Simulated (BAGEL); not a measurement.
# CH6NSi− (SMILES C[N-][SiH3]): B3LYP/def2-SVPD (density fitting with qzvpp-jkfit)

What is the energy change on altering one bond length of CH6NSi− at B3LYP/def2-SVPD (density fitting with qzvpp-jkfit)? 

Program for the calculation: BAGEL 1.2.2.

### Step 1. The system as given

The species is CH6NSi− (9 atoms), meant as a singlet with charge -1. SMILES: `C[N-][SiH3]`. The shape is that of a GFN2-xTB optimisation.

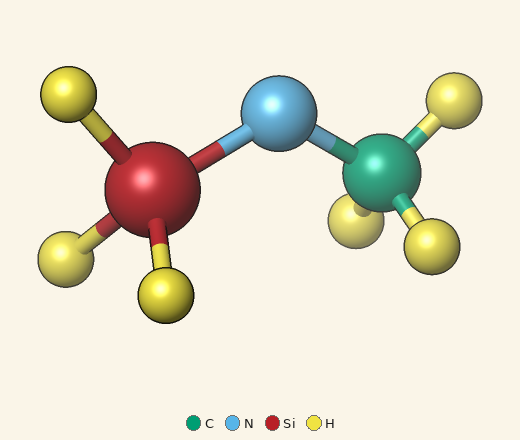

The structure, seen from a chosen angle (carbon teal, nitrogen blue, silicon red, hydrogen yellow).

### Step 2. A single-point energy at B3LYP/def2-SVPD (density fitting with qzvpp-jkfit)

The input, input.json:

```json
{ "bagel" : [

{
  "title" : "molecule",
  "basis" : "def2-svpd.json",
  "df_basis" : "qzvpp-jkfit",
  "angstrom" : true,
  "geometry" : [
    { "atom" : "C", "xyz" : [   -0.712670,    0.919970,   -0.811790 ] },
    { "atom" : "N", "xyz" : [   -0.509930,    0.391650,    0.487660 ] },
    { "atom" : "Si", "xyz" : [    0.578670,   -0.793220,    0.839100 ] },
    { "atom" : "H", "xyz" : [    0.184970,    1.402450,   -1.260460 ] },
    { "atom" : "H", "xyz" : [   -1.495620,    1.699930,   -0.774320 ] },
    { "atom" : "H", "xyz" : [   -1.052450,    0.176080,   -1.567380 ] },
    { "atom" : "H", "xyz" : [    2.062060,   -0.577760,    0.574520 ] },
    { "atom" : "H", "xyz" : [    0.451190,   -2.171650,    0.208950 ] },
    { "atom" : "H", "xyz" : [    0.493780,   -1.047460,    2.303720 ] }
  ]
},
{ "title" : "ks", "xc_func" : "b3lyp", "charge" : -1 },
{ "title" : "print", "file" : "orbitals.molden", "orbitals" : true }

]}
```

The basis set def2-SVPD is read from a file made from the Basis Set Exchange's data (not shown).

Launch:

```bash
BAGEL_NUM_THREADS=1 BAGEL input.json > input.out
```

Log:

```text
* using 1 threads per process

  ===============================================================
  ===============================================================

  *** Geometry ***

  { "atom" : "C", "xyz" : [     -1.346751,      1.738491,     -1.534061 ] },
  { "atom" : "N", "xyz" : [     -0.963628,      0.740111,      0.921544 ] },
  { "atom" : "Si", "xyz" : [      1.093528,     -1.498969,      1.585669 ] },
  { "atom" : "H", "xyz" : [      0.349543,      2.650246,     -2.381924 ] },
  { "atom" : "H", "xyz" : [     -2.826312,      3.212402,     -1.463253 ] },
  { "atom" : "H", "xyz" : [     -1.988842,      0.332743,     -2.961919 ] },
  { "atom" : "H", "xyz" : [      3.896729,     -1.091808,      1.085685 ] },
  { "atom" : "H", "xyz" : [      0.852626,     -4.103824,      0.394858 ] },
  { "atom" : "H", "xyz" : [      0.933109,     -1.979413,      4.353400 ] },

  Number of auxiliary basis functions:      388

  Since a DF basis is specified, we compute 2- and 3-index integrals:
    o Being stored without compression. Storage requirement is 0.039 GB

  Number of basis functions:      112
  Number of electrons      :       33

    * METHOD: MOLECULE                             1.29

  *** Kohn-Sham DFT ***

    * Removing 15247 points whose weight is below 1.00e-10
    * Grid points: 118907

  === Nuclear Repulsion ===
   108.6015800137

       - DIIS with orbital gradients will be used.

  === KS iteration (b3lyp / def2-svpd.json) ===
      0       -359.40524567          0.10167822           1.51
      1       -354.88297752          0.11494588           1.32
      2       -359.22116633          0.10656485           1.50
      3       -381.14679181          0.08271329           1.62
      4       -385.69352873          0.01471143           1.54
      5       -385.71713975          0.01345809           1.50
      6       -385.75723663          0.01031735           1.64
      7       -385.78282302          0.00928360           1.79
      8       -385.80391423          0.00598766           1.60
      9       -385.82093391          0.00082792           1.52
     10       -385.82127737          0.00012725           1.71
     11       -385.82128409          0.00003181           1.36
     12       -385.82128457          0.00000730           1.69
     13       -385.82128460          0.00000393           1.80
     14       -385.82128460          0.00000051           1.54
     15       -385.82128460          0.00000050           1.52
     16       -385.82128460          0.00000006           1.69
     17       -385.82128460          0.00000001           1.43
     18       -385.82128460          0.00000000           1.41
    * SCF iteration converged.

    * Permanent dipole moment:
           (   -0.066770,    -0.067082,     0.545541) a.u.

    * METHOD: KS                                  32.26

    * METHOD: PRINT                                0.06

  ===============================================================
```

It took 35 s on 1 thread of Intel Xeon at 2.50GHz (Skylake/Cascade Lake), shared host; peak memory 0.58 GiB.

### Step 3. The distorted shape, same level

The input, job.json:

```json
{ "bagel": [

{
  "title": "molecule",
  "basis": "def2-svpd.json",
  "df_basis": "qzvpp-jkfit",
  "angstrom": "true",
  "geometry": [
    { "atom": "C", "xyz": [    0.226857,   -0.015969,   -0.856753 ] },
    { "atom": "N", "xyz": [    0.429597,   -0.544289,    0.442697 ] },
    { "atom": "Si", "xyz": [    1.518197,   -1.729159,    0.794137 ] },
    { "atom": "H", "xyz": [    1.124497,    0.466511,   -1.305423 ] },
    { "atom": "H", "xyz": [   -1.495620,    1.699930,   -0.774320 ] },
    { "atom": "H", "xyz": [   -0.112923,   -0.759859,   -1.612343 ] },
    { "atom": "H", "xyz": [    3.001587,   -1.513699,    0.529557 ] },
    { "atom": "H", "xyz": [    1.390717,   -3.107589,    0.163987 ] },
    { "atom": "H", "xyz": [    1.433307,   -1.983399,    2.258757 ] }
  ]
},
{ "title": "ks", "xc_func": "b3lyp", "charge": -1 },
{ "title": "print", "file": "orbitals.molden", "orbitals": "true" }

]}
```

The basis set def2-SVPD is read from a file made from the Basis Set Exchange's data (not shown).

Launch:

```bash
BAGEL_NUM_THREADS=1 BAGEL job.json > job.out
```

Log:

```text
* using 1 threads per process

  ===============================================================
  ===============================================================

  *** Geometry ***

  { "atom" : "C", "xyz" : [      0.428698,     -0.030177,     -1.619029 ] },
  { "atom" : "N", "xyz" : [      0.811821,     -1.028557,      0.836576 ] },
  { "atom" : "Si", "xyz" : [      2.868977,     -3.267637,      1.500701 ] },
  { "atom" : "H", "xyz" : [      2.124991,      0.881578,     -2.466892 ] },
  { "atom" : "H", "xyz" : [     -2.826312,      3.212402,     -1.463253 ] },
  { "atom" : "H", "xyz" : [     -0.213394,     -1.435925,     -3.046887 ] },
  { "atom" : "H", "xyz" : [      5.672177,     -2.860477,      1.000718 ] },
  { "atom" : "H", "xyz" : [      2.628074,     -5.872492,      0.309891 ] },
  { "atom" : "H", "xyz" : [      2.708558,     -3.748081,      4.268432 ] },

  Number of auxiliary basis functions:      388

  Since a DF basis is specified, we compute 2- and 3-index integrals:
    o Being stored without compression. Storage requirement is 0.039 GB

  Number of basis functions:      112
  Number of electrons      :       33

    * METHOD: MOLECULE                             1.11

  *** Kohn-Sham DFT ***

    * Removing 14050 points whose weight is below 1.00e-10
    * Grid points: 120104

  === Nuclear Repulsion ===
   105.5818856996

       - DIIS with orbital gradients will be used.

  === KS iteration (b3lyp / def2-svpd.json) ===
      0       -359.71552388          0.09809520           1.28
      1       -353.24126235          0.10929139           1.58
      2       -361.74637460          0.12246594           1.39
      3       -382.84012303          0.05618939           1.99
      4       -379.81947905          0.08166399           1.50
      5       -384.82122845          0.03259263           1.58
      6       -385.46831171          0.01927084           1.55
      7       -385.67826929          0.00606114           1.35
      8       -385.68569878          0.00431208           1.66
      9       -385.68954352          0.00401571           1.39
     10       -385.69953204          0.00050667           1.34
     11       -385.69970878          0.00028779           1.38
     12       -385.69979671          0.00004318           1.03
     13       -385.69979738          0.00002378           1.09
     14       -385.69979777          0.00000651           1.26
     15       -385.69979780          0.00000340           1.39
     16       -385.69979781          0.00000091           1.47
     17       -385.69979781          0.00000037           1.44
     18       -385.69979781          0.00000024           1.52
     19       -385.69979781          0.00000003           1.30
     20       -385.69979781          0.00000003           1.31
     21       -385.69979781          0.00000001           1.08
    * SCF iteration converged.

    * Permanent dipole moment:
           (   -1.707325,     1.743264,    -0.082494) a.u.

    * METHOD: KS                                  33.74

    * METHOD: PRINT                                0.03

  ===============================================================
```

Run time: 36 s. Hardware: 1 thread of Intel Xeon at 2.50GHz (Skylake/Cascade Lake), shared host; peak memory 0.59 GiB.

### Step 4. What came out

Level: B3LYP/def2-SVPD (density fitting with qzvpp-jkfit).

```
                                                              quantity          value
                                             first shape: total energy  -385.82128 Eh
                                              first shape: HOMO energy        0.23 eV
                                              first shape: LUMO energy        4.54 eV
    first shape: HOMO–LUMO gap (to an unbound level, set by the basis)        4.31 eV
                                         distorted shape: total energy  -385.69980 Eh
                                          distorted shape: HOMO energy       -0.73 eV
                                          distorted shape: LUMO energy        2.34 eV
distorted shape: HOMO–LUMO gap (to an unbound level, set by the basis)        3.06 eV
     energy change with the C1–H5 bond stretched from 1.106 to 2.433 Å       3.306 eV
```

With the C1–H5 bond stretched from 1.106 to 2.433 Å the energy rises by 3.31 eV (76 kcal/mol). The first shape isn't relaxed at this level, so the change isn't measured from a minimum. The HOMO (first shape) lies at positive energy, 0.23 eV; only total energies tell whether the electron is bound.
